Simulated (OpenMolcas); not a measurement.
**US12g/Ahlrichs_VDZ (Cholesky decomposition, PCM chloroform) run of CH5OSi (SMILES [CH2]O[SiH3])**

Aim: the vertical ionisation energy of CH5OSi at US12g/Ahlrichs_VDZ (Cholesky decomposition, PCM chloroform), from 2 runs. 

The calculation is run with OpenMolcas 26.06.

2 further runs of the same task are left out: 1 that didn't finish, 1 set aside as unsound or not needed.

## (1) Starting point

CH5OSi has 8 atoms, charge 0, and is taken as a doublet. SMILES: `[CH2]O[SiH3]`. The coordinates come from a GFN2-xTB relaxation. This is one conformer, not always the lowest.

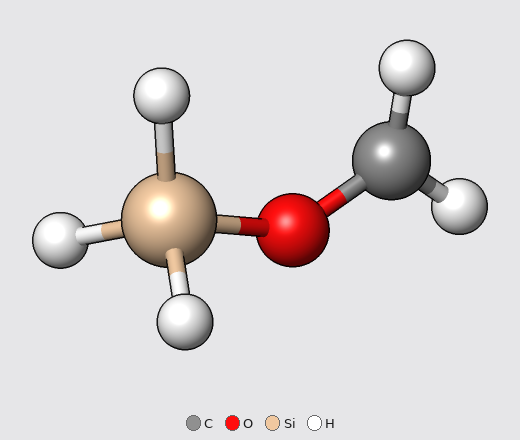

The structure, seen from a chosen angle (carbon grey, oxygen red, silicon light orange, hydrogen white).

## (2) The charge distribution at US12g/Ahlrichs_VDZ (Cholesky decomposition, PCM chloroform)

Contents of test.input:

```
&GATEWAY
Coord
8
angstrom
C       -0.581920       0.826180      -1.214720
O       -0.012450      -0.205200      -0.592390
Si       0.424400      -0.667790       0.900730
H       -0.643270       0.771430      -2.283780
H       -0.837430       1.712660      -0.667600
H        0.108040       0.354200       1.898660
H        1.865790      -0.892550       0.813090
H       -0.323150      -1.898940       1.146010
Basis=Ahlrichs_VDZ
Group=NoSym
RF-Input
PCM-Model
Solvent=chloroform
End of RF-Input
&SEWARD
Medium
&SCF
UHF
Spin=2
KSDFT=S12G
PrOrbitals=1 2
```

Started as:

```console
$ export MOLCAS_MEM=1860
$ pymolcas test.input > test.log
```

Standard output:

```text
--- Start Module: gateway ---
[...]
--- Stop Module: gateway /rc=_RC_ALL_IS_WELL_ ---
--- Start Module: seward ---
[...]
      Basis functions           41
--- Stop Module: seward /rc=_RC_ALL_IS_WELL_ ---
--- Start Module: scf ---
[...]
       Convergence after  12 Iterations
[...]
::    Total KS-DFT energy                            -405.5430058137
[...]
      Total spin, S                                     0.5011527981
[...]
      Total electronic charge=   33.000000
      Total            charge=   -0.000000
[...]
      Dipole Moment (debye):
      Origin of the operator (angstrom)=    0.0797   -0.1967    0.0338
                   X=  5.1306E-01               Y= -3.5396E-01               Z=  2.2160E+00           Total=  2.3020E+00
      Quadrupole Moment (debye*angstrom):
[...]
--- Stop Module: scf /rc=_RC_ALL_IS_WELL_ ---
[...]
```

Run time: 6.3 s. Hardware: 1 thread of Arm Neoverse V1, shared host; peak memory 0.26 GiB.

Atomic charges (e):

```
atom  Mulliken
  C1    -0.070
  O2    -0.643
 Si3    +0.406
  H4    +0.095
  H5    +0.082
  H6    +0.006
  H7    +0.043
  H8    +0.082
```

## (3) The singlet cation

Contents of test.inp:

```
&GATEWAY
  Coord
  8
  angstrom
  C       -0.581920       0.826180      -1.214720
  O       -0.012450      -0.205200      -0.592390
  Si       0.424400      -0.667790       0.900730
  H       -0.643270       0.771430      -2.283780
  H       -0.837430       1.712660      -0.667600
  H        0.108040       0.354200       1.898660
  H        1.865790      -0.892550       0.813090
  H       -0.323150      -1.898940       1.146010
  Basis=Ahlrichs_VDZ
  Group=NoSym
  RF-Input
  PCM-Model
  Solvent=chloroform
  End of RF-Input

&SEWARD
  Medium

&SCF
  Charge=1
  KSDFT=S12G
  PrOrbitals=1 2

&LOCALISATION
  PAO
```

Started as:

```console
$ export MOLCAS_MEM=1860
$ pymolcas test.inp > test.log
```

Standard output:

```text
--- Start Module: gateway ---
[...]
--- Stop Module: gateway /rc=_RC_ALL_IS_WELL_ ---
[...]
      Basis functions           41
[...]
--- Start Module: scf ---
[...]
       Convergence after  20 Iterations
[...]
::    Total KS-DFT energy                            -405.3712890898
[...]
      Total spin, S                                     0.0000000000
[...]
      Total electronic charge=   32.000000
      Total            charge=    1.000000
[...]
      Dipole Moment (debye):
      Origin of the operator (angstrom)=    0.0797   -0.1967    0.0338
                   X= -9.8436E-01               Y=  1.8129E+00               Z= -6.3434E-01           Total=  2.1582E+00
      Center of Charge (angstrom)
[...]
--- Stop Module: scf /rc=_RC_ALL_IS_WELL_ ---
[...]
--- Start Module: localisation ---
[...]
--- Stop Module: localisation /rc=_RC_ALL_IS_WELL_ ---
[...]
```

Wall time 7.5 s (1 thread of Arm Neoverse V1, shared host); peak memory 0.26 GiB.

Atomic charges (e):

```
atom  Mulliken
  C1    +0.240
  O2    -0.482
 Si3    +0.375
  H4    +0.226
  H5    +0.212
  H6    +0.079
  H7    +0.156
  H8    +0.194
```

## (4) Results

Level: US12g/Ahlrichs_VDZ (Cholesky decomposition, PCM chloroform).

| quantity | value |
| --- | --- |
| doublet CH5OSi: total energy | -405.54301 Eh |
| doublet CH5OSi: dipole moment | 2.30 D |
| doublet CH5OSi: HOMO energy (highest over α and β) | -2.93 eV |
| doublet CH5OSi: LUMO energy (lowest over α and β) | -1.19 eV |
| doublet CH5OSi: ⟨S²⟩ | 0.752 |
| singlet cation: total energy | -405.37129 Eh |
| singlet cation: HOMO energy | -8.51 eV |
| singlet cation: LUMO energy | -6.25 eV |
| singlet cation: HOMO–LUMO gap | 2.26 eV |
| vertical ionisation energy (to the singlet cation) | 4.673 eV |

**Reading.** Removing an electron at fixed nuclei costs 4.67 eV (451 kJ/mol). The continuum is in equilibrium with both charges, so this lies below a true vertical value in solution, where the slow polarisation stays frozen. Only the singlet of the ionised species was computed; a triplet could lie lower. Mulliken charges (doublet CH5OSi) run from -0.64 on O2 to +0.41 on Si3.
